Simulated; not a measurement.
**Run report: CO, geometry relaxation**

System: CO.
Method: RKS r2SCAN0-D4/def2-SVPD.

Figures and captions count atoms from 1; the log counts them from 0 in places.

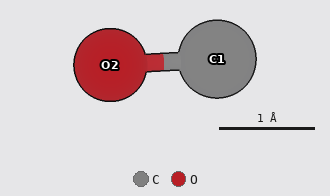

Figure 1. The starting structure (ball-and-stick view, seen at a tilt; atoms are numbered from 1 in the order of the input).

## Key numbers

| quantity | value |
| --- | --- |
| outcome | converged |
| total energy | −3078.9112 eV |
| mean-field energy | −3078.9085 eV |
| largest force (length of the vector) at the end | under 0.001 eV/Å |
| hardware | 1 thread of Arm Neoverse V2, 112 GiB of memory available, shared host |
| wall time | 3.1 s |
| peak memory | 0.09 GiB |

## Input
```yaml
crystal:
  periodic: [false, false, false]
  atoms:
    - { symbol: C, position_ang: [0.0, 0.0, 0.189082] }
    - { symbol: O, position_ang: [0.0, 0.0, 1.330918] }
basis:
  gaussian: { orbitals: def2-SVPD }
hamiltonian:
  xc: { name: r2SCAN0 }
  dispersion: d4
output:
  forces: true
relax:
  f_tol: 0.003
  max_steps: 120
```

Launch command:
```bash
dft run input.yaml --threads 1 --pin off --max-ram 2560MiB --backend cpu --events-out ev --progress --plain --runs-dir out
```

## What the program printed
```
The last accepted step is kept in [file] (removed where the run ends without a failure and the disk answers)
Engine: dft, aarch64-unknown-linux-gnu
Functional definition: r2SCAN0
  parameter a = 0.25
  parameter k0 = 0.174
  parameter k1 = 0.065
  parameter a1 = 4.9479
  exchange = (1 - a)*r2scan_x(k0 = k0, k1 = k1, a1 = a1) + a*exact_x
  correlation = r2scan_c
354 factors; their error is unknown
mean field evaluation 1: about -3077.3196 eV, gradient 3.1e1 eV
mean field evaluation 2: about -3072.3935 eV, gradient 6.1e1 eV
mean field evaluation 4: about -3078.8837 eV, gradient 5.4e-1 eV
mean field evaluation 8: about -3078.8867 eV, gradient 1.7e-3 eV
mean field -3078.88667725 eV, -113.1469984447 hartree, gradient 7.8e-6 eV, S^2 0.000000; 0 other end points of the search recorded, 0 dependent functions left out
the calculation of the forces begins
reference -3078.88668590 eV, -113.1469987624 hartree; 7, 7 occupied and 36, 36 virtual orbitals, 354 factors
relax step   1: F+E_penalty+E_count = -3078.88938540 eV  Δ(F+E_penalty+E_count) = +0.000e0 eV  max|allowed force component| = 2.313e0 eV/Å  Δτ_max = 0.0000 Å  (22 SCF iters, accepted)
these checks for a lower state are left out or cut short: starts, cluster_reference, orbital_swaps, neighbouring_geometries, increment
354 factors; their error is unknown
mean field evaluation 16: about -3078.9084 eV, gradient 1.3e-1 eV
mean field -3078.90842690 eV, -113.1477977295 hartree, gradient 2.5e-5 eV, S^2 0.000000; 0 other end points of the search recorded, 0 dependent functions left out
the calculation of the forces begins
reference -3078.90843557 eV, -113.1477980480 hartree; 7, 7 occupied and 36, 36 virtual orbitals, 354 factors
relax step   2: F+E_penalty+E_count = -3078.91113543 eV  Δ(F+E_penalty+E_count) = -2.175e-2 eV  max|allowed force component| = 1.269e-1 eV/Å  Δτ_max = 0.0097 Å  (27 SCF iters, accepted)
these checks for a lower state are left out or cut short: starts, cluster_reference, orbital_swaps, neighbouring_geometries, increment
354 factors; their error is unknown
mean field -3078.90848674 eV, -113.1477999285 hartree, gradient 2.5e-5 eV, S^2 0.000000; 0 other end points of the search recorded, 0 dependent functions left out
the calculation of the forces begins
reference -3078.90849540 eV, -113.1478002470 hartree; 7, 7 occupied and 36, 36 virtual orbitals, 354 factors
relax step   3: F+E_penalty+E_count = -3078.91119525 eV  Δ(F+E_penalty+E_count) = -5.982e-5 eV  max|allowed force component| = 5.593e-3 eV/Å  Δτ_max = 0.0005 Å  (28 SCF iters, accepted)
these checks for a lower state are left out or cut short: starts, cluster_reference, orbital_swaps, neighbouring_geometries, increment
354 factors; their error is unknown
mean field evaluation 32: about -3078.9085 eV, gradient 5.2e-6 eV
mean field -3078.90848685 eV, -113.1477999328 hartree, gradient 5.3e-6 eV, S^2 0.000000; 0 other end points of the search recorded, 0 dependent functions left out
the calculation of the forces begins
reference -3078.90849552 eV, -113.1478002512 hartree; 7, 7 occupied and 36, 36 virtual orbitals, 354 factors
relax step   4: F+E_penalty+E_count = -3078.91119537 eV  Δ(F+E_penalty+E_count) = -1.169e-7 eV  max|allowed force component| = 1.046e-5 eV/Å  Δτ_max = 0.0000 Å  (17 SCF iters, accepted)
```

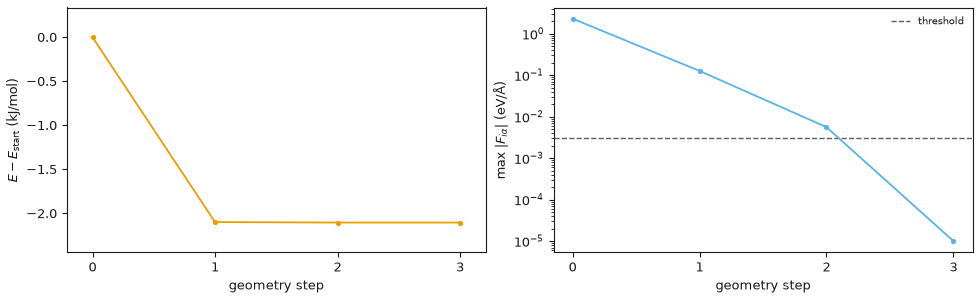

Figure 2. Progress of the relaxation, step by step (the first geometry is step 0 here and step 1 in the log). The largest moves after the best rigid fit, 0.009 Å, are those of C1 and O2. Largest moves by element: O 0.009 Å, C 0.009 Å. Among the contacts that change: C1–O2 1.142 → 1.123 Å. The energy falls by 2.10 kJ/mol in 3 geometry steps. The largest force component goes from 2.3 to under 0.0001 eV/Å. (Atoms are counted from 1 in the order of the input.)

```
354 factors; their error is unknown
mean field -3078.90848685 eV, -113.1477999328 hartree, gradient 5.6e-6 eV, S^2 0.000000; 1 other end points of the search recorded, 0 dependent functions left out
the calculation of the forces begins
reference -3078.90849552 eV, -113.1478002512 hartree; 7, 7 occupied and 36, 36 virtual orbitals, 354 factors
Total energy: -3078.91120403 eV, -113.1478997872 hartree
Atom 0 at    -0.000000    -0.000000     0.198309 Å, force     0.000000    -0.000000     0.000011 eV/Å
Atom 1 at     0.000000     0.000000     1.321691 Å, force    -0.000000     0.000000    -0.000011 eV/Å
Dipole moment:     0.000000    -0.000000     0.020096 e Å
```

## Trajectory as extended XYZ (Å, eV, eV/Å), 4 frames, from step=1 to step=4
```
2
Properties=species:S:1:pos:R:3:forces:R:3 step=1 energy=-3078.88938
C     0.0000    0.0000    0.1891    0.0000   0.0000   2.3129
O     0.0000    0.0000    1.3309    0.0000   0.0000  -2.3129
2
Properties=species:S:1:pos:R:3:forces:R:3 step=2 energy=-3078.91113
C     0.0000    0.0000    0.1988    0.0000   0.0000  -0.1269
O     0.0000    0.0000    1.3212    0.0000   0.0000   0.1269
2
Properties=species:S:1:pos:R:3:forces:R:3 step=3 energy=-3078.91120
C     0.0000    0.0000    0.1983    0.0000   0.0000   0.0056
O     0.0000    0.0000    1.3217    0.0000   0.0000  -0.0056
2
Properties=species:S:1:pos:R:3:forces:R:3 step=4 energy=-3078.91120
C     0.0000    0.0000    0.1983    0.0000   0.0000   0.0000
O     0.0000    0.0000    1.3217    0.0000   0.0000   0.0000
```
